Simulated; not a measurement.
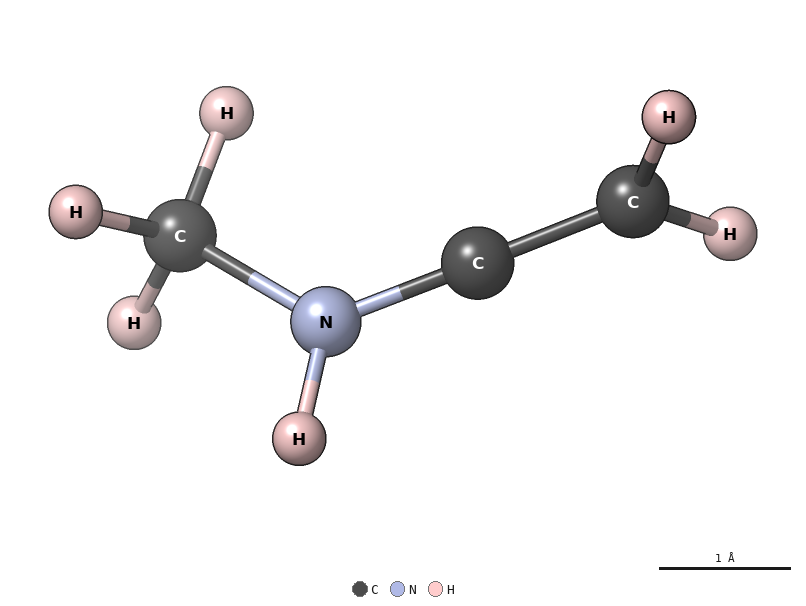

Distant atoms are faded towards the background colour. Charge +1, singlet. The computed structure is the end point of a PBE0-D4/def2-TZVP optimisation. No frequency run is at hand to confirm it as a minimum. Masses are those of the most abundant isotopes; constants are for the rigid equilibrium geometry.

Question: What kind of rotor is it, and what are its rotational constants in MHz?

Answer: An asymmetric top (Cs): A = 34765, B = 4418, C = 4137 MHz. Ray's parameter κ is −0.98, close to the prolate limit.

The PBE0-D4/def2-TZVP run behind this (10 atoms in its input) took 30 s on 2 threads of Arm Neoverse V1. The host was shared, so the time is rough. The program was a development build.
